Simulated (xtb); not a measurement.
## Run report: CH3AlF2, geometry relaxation (part 1 of 3)

The run: geometry relaxation of CH3AlF2. Method and program: GFN1-xTB (xtb 6.7.1 later snapshot).

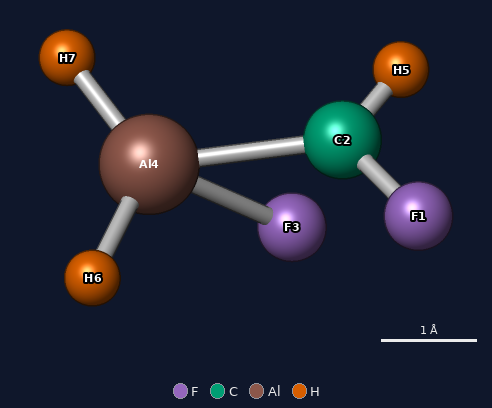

Figure 1. The input geometry (ball-and-stick view, seen at an oblique angle; atoms are numbered from 1 in the order of the input). Sticks mark near contacts. Bond lengths as drawn: Al–C 2.05 Å, Al–F 2.02 Å, Al–H 1.57 to 1.59 Å, C–F 1.39 Å and C–H 1.05 Å.

### Input file (input.xyz)
```
7

F      0.60864000    -0.50137000     1.90368000
C      0.81427000    -0.16012000     0.57360000
F      0.06691000    -1.28296000    -0.33930000
Al    -0.71815000     0.56093000    -0.58443000
H      1.84317000    -0.25307000     0.37742000
H     -2.14597000     0.62370000     0.07117000
H     -0.34274000     1.17750000    -2.00354000
```

### File input.inp
```
$opt
   hessian=lindh
$end
```

Hardware: 1 thread of Arm Neoverse N1, 24 GiB of memory available, shared host.

Launched with:
```bash
xtb input.xyz --input input.inp --gfn 1 --opt tight | tee run.log
```

### The program's output
```
* xtb version 6.7.1
   ID    Z sym.   atoms
    1    9 F      1, 3
    2    6 C      2
    3   13 Al     4
    4    1 H      5-7

           -------------------------------------------------
          |                Calculation Setup                |
           -------------------------------------------------

          program call               : xtb input.xyz --input input.inp --gfn 1 --opt tight
          coordinate file            : input.xyz
          omp threads                :                     1

           -------------------------------------------------
          |                 G F N 1 - x T B                 |
           -------------------------------------------------

      * Hamiltonian:
        H0-scaling (s, p, d)           1.850000    2.250000    2.000000
        zeta-weighting                 0.000000
      * Dispersion:
        s8                             2.400000
        a1                             0.630000
        a2                             5.000000
        s9                             0.000000
      * Repulsion:
        kExp                           1.500000
        rExp                           1.000000
      * Coulomb:
        alpha                          2.000000
        third order                    atomic
        anisotropic                    false
      * Halogen bond correction:
        rad-scale                      1.300000
        damping                        0.440000

          ...................................................
          :                      SETUP                      :
          :.................................................:
          :  # basis functions                  28          :
          :  # atomic orbitals                  27          :
          :  # shells                           15          :
          :  # electrons                        24          :
          :  # halogen bonds                     0          :
          :  max. iterations                   250          :
          :  Hamiltonian                  GFN1-xTB          :
          :  restarted?                      false          :
          :  GBSA solvation                  false          :
          :  PC potential                    false          :
          :  electronic temp.          300.0000000     K    :
          :  accuracy                    1.0000000          :
          :  -> integral cutoff          0.2500000E+02      :
          :  -> integral neglect         0.1000000E-07      :
          :  -> SCF convergence          0.1000000E-05 Eh   :
          :  -> wf. convergence          0.2000000E-04 e    :
          :  Broyden damping             0.4000000          :
          :  net charge                          0          :
          :  unpaired electrons                  0          :
          ...................................................

 iter      E             dE          RMSdq      gap      omega  full diag
   1    -15.2295394 -0.152295E+02  0.547E+00    4.51       0.0  T
   2    -15.3090636 -0.795243E-01  0.336E+00    5.05       1.0  T
   3    -15.3132564 -0.419284E-02  0.155E+00    5.05       1.0  T
   4    -15.3144527 -0.119624E-02  0.241E-01    5.06       1.0  T
   5    -15.3145464 -0.936972E-04  0.235E-02    5.06       1.6  T
   6    -15.3145489 -0.252732E-05  0.502E-03    5.06       7.5  T
   7    -15.3145490 -0.857033E-07  0.718E-04    5.06      52.7  T
   8    -15.3145490 -0.250519E-08  0.121E-04    5.06     312.5  T
   9    -15.3145490 -0.428795E-10  0.620E-05    5.06     609.7  T

   *** convergence criteria satisfied after 9 iterations ***

         #    Occupation            Energy/Eh            Energy/eV
      -------------------------------------------------------------
         1        2.0000           -0.8615427             -23.4438
       ...           ...                  ...                  ...
         6        2.0000           -0.5785842             -15.7441
         7        2.0000           -0.5525562             -15.0358
         8        2.0000           -0.5418313             -14.7440
         9        2.0000           -0.5294284             -14.4065
        10        2.0000           -0.5247800             -14.2800
        11        2.0000           -0.4666544             -12.6983
        12        2.0000           -0.4355637             -11.8523 (HOMO)
        13                         -0.2495933              -6.7918 (LUMO)
        14                         -0.2163207              -5.8864
        15                         -0.1366309              -3.7179
        16                         -0.1137818              -3.0962
        17                         -0.0815748              -2.2198
       ...                                ...                  ...
        27                          1.0428884              28.3784
      -------------------------------------------------------------
                  HL-Gap            0.1859704 Eh            5.0605 eV
             Fermi-level           -0.3425785 Eh           -9.3220 eV

 SCC (total)                   0 d,  0 h,  0 min,  0.006 sec
 SCC setup                      ...        0 min,  0.000 sec (  1.389%)
 Dispersion                     ...        0 min,  0.000 sec (  0.522%)
 classical contributions        ...        0 min,  0.000 sec (  0.106%)
 integral evaluation            ...        0 min,  0.001 sec ( 23.351%)
 iterations                     ...        0 min,  0.002 sec ( 31.720%)
 molecular gradient             ...        0 min,  0.003 sec ( 40.279%)
 printout                       ...        0 min,  0.000 sec (  2.415%)

         :::::::::::::::::::::::::::::::::::::::::::::::::::::
         ::                     SUMMARY                     ::
         :::::::::::::::::::::::::::::::::::::::::::::::::::::
         :: total energy             -15.275023820520 Eh    ::
         :: gradient norm              0.084868264047 Eh/a0 ::
         :: HOMO-LUMO gap              5.060511552666 eV    ::
         ::.................................................::
         :: SCC energy               -15.314548999365 Eh    ::
         :: -> electrostatic           0.033769097535 Eh    ::
         :: repulsion energy           0.040868535112 Eh    ::
         :: dispersion energy         -0.001343356266 Eh    ::
         :: halogen bond corr.         0.000000000000 Eh    ::
         :: add. restraining           0.000000000000 Eh    ::
         :: total charge               0.000000000000 e     ::
         :::::::::::::::::::::::::::::::::::::::::::::::::::::

      -----------------------------------------------------------
     |                   =====================                   |
     |                        A N C O P T                        |
     |                   =====================                   |
     |               Approximate Normal Coordinate               |
     |                Rational Function Optimizer                |
      -----------------------------------------------------------

          ...................................................
          :                      SETUP                      :
          :.................................................:
          :   optimization level             tight          :
          :   max. optcycles                   200          :
          :   ANC micro-cycles                  20          :
          :   degrees of freedom                15          :
          :.................................................:
          :   RF solver                   davidson          :
          :   write xtbopt.log                true          :
          :   linear?                        false          :
          :   energy convergence         0.1000000E-05 Eh   :
          :   grad. convergence          0.8000000E-03 Eh/α :
          :   maximum RF displ.          1.0000000          :
          :   Hlow (freq-cutoff)         0.1000000E-01      :
          :   Hmax (freq-cutoff)         5.0000000          :
          :   S6 in model hess.         20.0000000          :
          ...................................................

generating ANC from exact Hessian ...
Using Lindh-Hessian (2007)
 Shifting diagonal of input Hessian by    5.8390788537882477E-003
 Lowest  eigenvalues of input Hessian
    0.000000    0.000000    0.000000    0.000000    0.000000    0.000000
    0.010000    0.013144    0.020971    0.023023    0.051888    0.076748
    0.122573    0.139621    0.205774    0.409226    0.433076    0.581979
 Highest eigenvalues
    0.409226    0.433076    0.581979    0.912306    1.315664    1.496480

........................................................................
.............................. CYCLE    1 ..............................
........................................................................

 iter      E             dE          RMSdq      gap      omega  full diag
   1    -15.3145490 -0.153145E+02  0.343E-06    5.06       0.0  T
   2    -15.3145490 -0.710543E-13  0.933E-07    5.06   40496.3  T
   3    -15.3145490 -0.195399E-13  0.451E-07    5.06   83721.9  T
     SCC iter.                  ...        0 min,  0.001 sec
     gradient                   ...        0 min,  0.003 sec
 * total energy  :   -15.2750238 Eh     change       -0.1263167E-10 Eh
   gradient norm :     0.0848685 Eh/α   predicted     0.0000000E+00 (-100.00%)
   displ. norm   :     0.3876745 α      lambda       -0.1655346E-01
   maximum displ.:     0.2530119 α      in ANC's #6, #2, #4, ...

........................................................................
.............................. CYCLE    2 ..............................
........................................................................

 iter      E             dE          RMSdq      gap      omega  full diag
   1    -15.3214026 -0.153214E+02  0.178E-01    5.56       0.0  T
   2    -15.3214398 -0.371574E-04  0.124E-01    5.54       1.0  T
   3    -15.3214391  0.661196E-06  0.272E-02    5.54       1.4  T
   4    -15.3214425 -0.337494E-05  0.546E-03    5.54       6.9  T
   5    -15.3214426 -0.874183E-07  0.654E-04    5.54      57.8  T
   6    -15.3214426 -0.145575E-08  0.826E-05    5.54     457.5  T
   7    -15.3214426 -0.238725E-10  0.250E-06    5.54   15106.7  T
     SCC iter.                  ...        0 min,  0.001 sec
     gradient                   ...        0 min,  0.002 sec
 * total energy  :   -15.2846020 Eh     change       -0.9578135E-02 Eh
   gradient norm :     0.0428872 Eh/α   predicted    -0.9520656E-02 (  -0.60%)
   displ. norm   :     0.2092193 α      lambda       -0.4860742E-02
   maximum displ.:     0.1324294 α      in ANC's #4, #8, #12, ...

........................................................................
.............................. CYCLE    3 ..............................
........................................................................

 iter      E             dE          RMSdq      gap      omega  full diag
   1    -15.3288342 -0.153288E+02  0.185E-01    5.71       0.0  T
   2    -15.3288727 -0.384702E-04  0.989E-02    5.73       1.0  T
   3    -15.3288741 -0.143474E-05  0.248E-02    5.73       1.5  T
   4    -15.3288744 -0.244046E-06  0.378E-03    5.73      10.0  T
   5    -15.3288744 -0.567849E-07  0.101E-03    5.73      37.3  T
   6    -15.3288744 -0.333844E-08  0.174E-04    5.73     216.6  T
   7    -15.3288744 -0.884839E-10  0.467E-06    5.73    8086.4  T
     SCC iter.                  ...        0 min,  0.001 sec
     gradient                   ...        0 min,  0.003 sec
 * total energy  :   -15.2876616 Eh     change       -0.3059679E-02 Eh
   gradient norm :     0.0241027 Eh/α   predicted    -0.2536757E-02 ( -17.09%)
   displ. norm   :     0.1834169 α      lambda       -0.1518935E-02
   maximum displ.:     0.1215127 α      in ANC's #1, #2, #8, ...

........................................................................
.............................. CYCLE    4 ..............................
........................................................................

 iter      E             dE          RMSdq      gap      omega  full diag
   1    -15.3319211 -0.153319E+02  0.130E-01    5.66       0.0  T
   2    -15.3320154 -0.942122E-04  0.638E-02    5.70       1.0  T
   3    -15.3320175 -0.217510E-05  0.288E-02    5.70       1.3  T
   4    -15.3320177 -0.173644E-06  0.889E-03    5.71       4.2  T
   5    -15.3320178 -0.589912E-07  0.865E-04    5.70      43.7  T
   6    -15.3320178 -0.266529E-08  0.258E-05    5.70    1463.4  T
   7    -15.3320178 -0.453504E-11  0.285E-06    5.70   13245.1  T
     SCC iter.                  ...        0 min,  0.001 sec
     gradient                   ...        0 min,  0.003 sec
 * total energy  :   -15.2885572 Eh     change       -0.8955203E-03 Eh
   gradient norm :     0.0190411 Eh/α   predicted    -0.7850180E-03 ( -12.34%)
   displ. norm   :     0.1180300 α      lambda       -0.6933275E-03
   maximum displ.:     0.0831538 α      in ANC's #2, #1, #8, ...
```

Cost: the xtb run behind this (7 atoms in its input) took 0.099 s on one thread of Arm Neoverse N1. The machine was shared with other jobs, which can slow a run.
